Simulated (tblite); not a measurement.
# C2H10FNSi2 (SMILES CC[Si](N)(F)[SiH3]) at IPEA1-xTB (GBSA acetonitrile)

Aim: the energy difference between two shapes of C2H10FNSi2 at IPEA1-xTB (GBSA acetonitrile), from 2 runs. The job is set up through a Python script.

The calculation is run with tblite 0.8.0.

10 further runs of the same task are left out: 4 that didn't finish, 6 set aside as unsound or not needed.

**1. Starting point**

The species is C2H10FNSi2 (16 atoms), meant as a singlet with charge 0. As SMILES, `CC[Si](N)(F)[SiH3]`. The shape comes from a force field and isn't a relaxed structure. This is one conformer, not always the lowest.

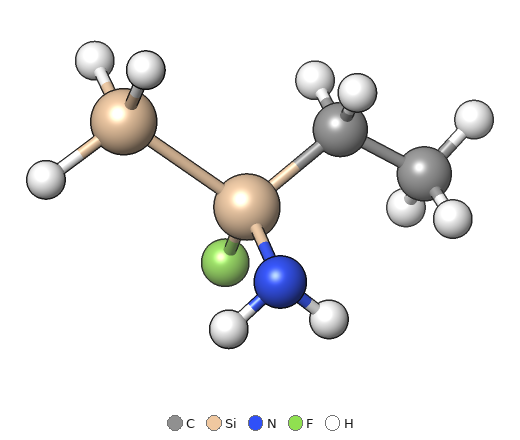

Viewed from a chosen angle; carbon grey, silicon light orange, nitrogen blue, fluorine green, hydrogen white.

**2. Energy and one-electron properties at IPEA1-xTB (GBSA acetonitrile)**

job.py reads:

```python
"""IPEA1-xTB single point with population analysis"""
import json
import numpy as np
from tblite.interface import Calculator
from tblite.interface import symbols_to_numbers

geometry = """
C     -0.296400    -0.293300    -2.301000
C      0.182000     0.499300    -1.097900
Si    -0.306500    -0.212100     0.554700
N      0.358600    -1.812400     0.709000
F     -1.868100    -0.361800     0.607300
Si     0.487200     1.236200     2.242400
H      0.067800    -1.270600    -2.348500
H      0.000600     0.277600    -3.239200
H     -1.435200    -0.281900    -2.263200
H      1.280500     0.557800    -1.148200
H     -0.191400     1.534500    -1.125400
H     -0.136000    -2.367300    -0.004600
H     -0.129200    -2.185100     1.565000
H     -0.145400     2.583600     2.111000
H      1.966300     1.353800     2.175500
H      0.142300     0.719100     3.607300
"""
lines = [l.split() for l in geometry.strip().splitlines()]
symbols = [l[0] for l in lines]
numbers = np.array(symbols_to_numbers(symbols))
positions = np.array([l[1:4] for l in lines], float) / 0.529177210903

xtb = Calculator("IPEA1-xTB", numbers, positions, charge=0, uhf=0)
xtb.add("gbsa-solvation", "acetonitrile")
xtb.add("bond-orders")
xtb.add("molecular-multipoles")
sp = xtb.singlepoint()

thr = 0.2
print(f"Total energy: {sp.get('energy') * 2625.4996:.8f} kJ/mol")
eps = np.atleast_2d(sp.get("orbital-energies")) * 27.211386
occ = np.atleast_2d(sp.get("orbital-occupations"))
filled = occ.sum(axis=0) if eps.shape[0] == 1 else occ[0]
homo = np.nonzero(filled > 0.5)[0].max()
print(f"HOMO {eps[0, homo]:.4f} eV")
if homo + 1 < eps.shape[1]:
    print(f"LUMO {eps[0, homo + 1]:.4f} eV, gap {eps[0, homo + 1] - eps[0, homo]:.4f} eV")
mu = sp.get("dipole") * 2.541746
print(f"|mu|: {np.linalg.norm(mu):.4f} D, components " + " ".join(f"{c:.4f}" for c in mu))
q = sp.get("charges")
print("atom     charge    atomic energy/Eh")
for i, (s, e) in enumerate(zip(symbols, sp.get("energies"))):
    print(f"{s:<2}{i + 1:<3} {q[i]:9.4f} {e:14.6f}")
bo = sp.get("bond-orders")
bo = bo[..., 0] if bo.ndim == 3 else bo
print("Wiberg-Mayer bond orders above {}:".format(thr))
for i in range(len(symbols)):
    for k in range(i):
        if bo[i, k] > thr:
            print(f"  {symbols[k]}{k + 1}-{symbols[i]}{i + 1}  {bo[i, k]:.3f}")
print("traceless quadrupole (xx xy yy xz yz zz, e bohr^2):", np.round(sp.get("quadrupole"), 4))
out = {k: np.asarray(sp.get(k)).tolist() for k in ("energy", "gradient", "charges", "dipole", "orbital-energies", "orbital-occupations", "bond-orders", "energies", "quadrupole")}
out.update(symbols=symbols, positions=(positions * 0.529177210903).tolist())
json.dump(out, open("results.json", "w"))
```

Started as:

```console
$ python job.py
```

Log:

```text
------------------------------------------------------------
  cycle        total energy    energy error   density error
------------------------------------------------------------
      1     -23.32545773595  -2.3578595E+01   5.1474843E-01
      2     -23.55498373644  -2.2952600E-01   2.6917590E-01
      3     -23.52863377542   2.6349961E-02   1.5764344E-01
      4     -23.59286189800  -6.4228123E-02   2.1789043E-02
      5     -23.59586554585  -3.0036478E-03   5.3784104E-03
      6     -23.59605264301  -1.8709716E-04   1.6161824E-03
      7     -23.59606064744  -8.0044261E-06   4.4726274E-04
      8     -23.59606096198  -3.1453718E-07   1.8350562E-04
      9     -23.59606100567  -4.3697920E-08   3.9055464E-05
     10     -23.59606101102  -5.3451537E-09   1.2232285E-05
------------------------------------------------------------

 total:                                   0.026 sec
Total energy: -61951.44874601 kJ/mol
HOMO -11.1597 eV
LUMO -6.6203 eV, gap 4.5394 eV
|mu|: 1.7298 D, components -0.4054 -0.9695 -1.3740
atom     charge    atomic energy/Eh
C 1     -0.0543      -2.428768
C 2     -0.0775      -2.378826
Si3      0.2685      -2.217868
N 4     -0.3695      -3.755220
F 5     -0.1663      -5.318058
Si6      0.0892      -2.013611
H 7      0.0295      -0.563704
H 8      0.0170      -0.555349
H 9      0.0114      -0.562199
H 10     0.0373      -0.547474
H 11     0.0399      -0.548833
H 12     0.1684      -0.546862
H 13     0.1666      -0.540535
H 14    -0.0511      -0.539519
H 15    -0.0517      -0.538781
H 16    -0.0575      -0.540454
Wiberg-Mayer bond orders above 0.2:
  C1-C2  0.939
  C2-Si3  1.049
  Si3-N4  1.255
  Si3-F5  1.241
  Si3-Si6  1.039
  C1-H7  1.005
  C1-H8  0.982
  C1-H9  1.001
  C2-H10  0.948
  C2-H11  0.944
  N4-H12  0.930
  N4-H13  0.928
  Si6-H14  0.952
  Si6-H15  0.951
  Si6-H16  0.953
traceless quadrupole (xx xy yy xz yz zz, e bohr^2): [-5.4965  5.1337  5.3953 -3.6449 -7.1071  0.1012]
```

Wall time 0.33 s (1 thread of AMD EPYC (Zen 3), shared host).

Atomic charges (e):

```csv
atom,Mulliken
C1,-0.054
C2,-0.077
Si3,+0.269
N4,-0.369
F5,-0.166
Si6,+0.089
H7,+0.029
H8,+0.017
H9,+0.011
H10,+0.037
H11,+0.040
H12,+0.168
H13,+0.167
H14,-0.051
H15,-0.052
H16,-0.057
```

**3. The distorted shape at the same level**

run.py reads:

```python
# IPEA1-xTB single point with population analysis
import json
import numpy as np
from tblite.interface import Calculator

symbols = ["C", "C", "Si", "N", "F", "Si", "H", "H", "H", "H", "H", "H", "H", "H", "H", "H"]
numbers = np.array([6, 6, 14, 7, 9, 14, 1, 1, 1, 1, 1, 1, 1, 1, 1, 1])
positions = np.array([
    [-0.294356, -0.305999, -2.241296],
    [0.157502, 0.779283, -1.153166],
    [-0.316030, -0.056470, 0.726036],
    [0.243730, -1.781554, 0.652298],
    [-1.909983, -0.513646, 0.697977],
    [0.391708, 1.338671, 2.347733],
    [0.048063, -1.306942, -2.489049],
    [0.179710, 0.357426, -3.294103],
    [-1.453095, -0.136112, -2.156736],
    [1.393215, 0.558799, -1.189023],
    [-0.148286, 1.516066, -1.147343],
    [-0.330075, -2.496634, -0.192607],
    [-0.110667, -2.029491, 1.806725],
    [-0.186240, 2.705290, 2.120128],
    [1.935939, 1.285616, 2.075040],
    [0.187064, 0.709711, 3.552297],
]) / 0.5291772

tb = Calculator("IPEA1-xTB", numbers, positions, charge=0, uhf=0)
tb.add("gbsa-solvation", "acetonitrile")
tb.add("bond-orders")
tb.add("molecular-multipoles")
wfn = tb.singlepoint()

thr = 0.1
print(f"Total energy: {wfn.get('energy') * 27.211386:.8f} eV")
eps = np.atleast_2d(wfn.get("orbital-energies")) * 27.211386
occ = np.atleast_2d(wfn.get("orbital-occupations"))
filled = occ.sum(axis=0) if eps.shape[0] == 1 else occ[0]
homo = np.nonzero(filled > 0.5)[0].max()
print("  MO   occupation   energy/eV")
for i in range(max(0, homo - 4), min(eps.shape[1], homo + 5)):
    print(f"{i + 1:4d} {filled[i]:10.4f} {eps[0, i]:12.4f}")
mu = wfn.get("dipole") * 2.541746
print(f"dipole: {np.linalg.norm(mu):.4f} D, components " + " ".join(f"{c:.4f}" for c in mu))
q = wfn.get("charges")
print("atom     charge    atomic energy/Eh")
for i, (s, e) in enumerate(zip(symbols, wfn.get("energies"))):
    print(f"{s:<2}{i + 1:<3} {q[i]:9.4f} {e:14.6f}")
bo = wfn.get("bond-orders")
bo = bo[..., 0] if bo.ndim == 3 else bo
print("Wiberg-Mayer bond orders above {}:".format(thr))
for i in range(len(symbols)):
    for k in range(i):
        if bo[i, k] > thr:
            print(f"  {symbols[k]}{k + 1}-{symbols[i]}{i + 1}  {bo[i, k]:.3f}")
print("traceless quadrupole (xx xy yy xz yz zz, e bohr^2):", np.round(wfn.get("quadrupole"), 4))
out = {k: np.asarray(wfn.get(k)).tolist() for k in ("energy", "gradient", "charges", "dipole", "orbital-energies", "orbital-occupations", "bond-orders", "energies", "quadrupole")}
out.update(symbols=symbols, positions=(positions * 0.529177210903).tolist())
json.dump(out, open("results.json", "w"))
```

Started as:

```console
$ python run.py
```

Log:

```text
------------------------------------------------------------
  cycle        total energy    energy error   density error
------------------------------------------------------------
      1     -22.94403190932  -2.3271356E+01   5.1574969E-01
      2     -23.21253578716  -2.6850388E-01   2.6052169E-01
      3     -23.20135530790   1.1180479E-02   1.9140317E-01
      4     -23.29078649634  -8.9431188E-02   3.3141802E-02
      5     -23.29894271488  -8.1562185E-03   8.9208624E-03
      6     -23.29948698643  -5.4427155E-04   2.3633735E-03
      7     -23.29950689132  -1.9904892E-05   8.6360370E-04
      8     -23.29950977578  -2.8844617E-06   2.8562134E-04
      9     -23.29950983976  -6.3978973E-08   9.9118181E-05
     10     -23.29950986573  -2.5970287E-08   2.4021542E-05
     11     -23.29950986691  -1.1754295E-09   5.5824172E-06
------------------------------------------------------------

 total:                                   0.024 sec
Total energy: -634.01195660 eV
  MO   occupation   energy/eV
  15     2.0000     -13.1063
  16     2.0000     -12.6153
  17     2.0000     -12.5488
  18     2.0000     -11.4849
  19     2.0000     -10.6738
  20     0.0000      -7.2320
  21     0.0000      -6.7041
  22     0.0000      -5.7800
  23     0.0000      -5.0928
dipole: 2.1106 D, components -0.0708 1.4038 1.5745
atom     charge    atomic energy/Eh
C 1     -0.0483      -2.392185
C 2     -0.0801      -2.287445
Si3      0.2793      -2.176376
N 4     -0.3627      -3.726879
F 5     -0.2136      -5.343247
Si6      0.1179      -2.006570
H 7      0.0340      -0.569422
H 8     -0.0098      -0.535037
H 9      0.0120      -0.563612
H 10     0.0185      -0.537436
H 11     0.0556      -0.520284
H 12     0.1557      -0.522713
H 13     0.1556      -0.519397
H 14    -0.0276      -0.530614
H 15    -0.0529      -0.530656
H 16    -0.0337      -0.537635
Wiberg-Mayer bond orders above 0.1:
  C1-C2  0.941
  C2-Si3  0.965
  Si3-N4  1.214
  Si3-F5  1.144
  Si3-Si6  1.091
  C1-H7  1.000
  C1-H8  0.958
  C1-H9  1.004
  C2-H10  0.935
  C2-H11  0.999
  N4-H12  0.921
  N4-H13  0.908
  Si6-H14  0.935
  Si6-H15  0.923
  Si6-H16  0.965
traceless quadrupole (xx xy yy xz yz zz, e bohr^2): [-9.3837 -0.0511  3.578  -2.3503  4.192   5.8057]
```

Wall time 0.29 s (1 thread of AMD EPYC (Zen 3), shared host).

Atomic charges (e):

```csv
atom,Mulliken
C1,-0.048
C2,-0.080
Si3,+0.279
N4,-0.363
F5,-0.214
Si6,+0.118
H7,+0.034
H8,-0.010
H9,+0.012
H10,+0.019
H11,+0.056
H12,+0.156
H13,+0.156
H14,-0.028
H15,-0.053
H16,-0.034
```

**4. What came out**

At IPEA1-xTB (GBSA acetonitrile):

```
                                 quantity         value
                first shape: total energy  -23.59606 Eh
               first shape: dipole moment        1.73 D
                 first shape: HOMO energy     -11.16 eV
                 first shape: LUMO energy      -6.62 eV
               first shape: HOMO–LUMO gap       4.54 eV
    first shape: largest force on an atom    4.667 eV/Å
            distorted shape: total energy  -23.29951 Eh
           distorted shape: dipole moment        2.11 D
             distorted shape: HOMO energy     -10.67 eV
             distorted shape: LUMO energy      -7.23 eV
           distorted shape: HOMO–LUMO gap       3.44 eV
distorted shape: largest force on an atom   40.115 eV/Å
   energy change with the atoms displaced      8.070 eV
```

What this shows: With the atoms displaced the energy rises by 8.07 eV (186 kcal/mol). The first shape isn't relaxed at this level, so the change isn't measured from a minimum. The largest force (first shape) is 4.67 eV/Å: the shape isn't a stationary point for this species at this level.
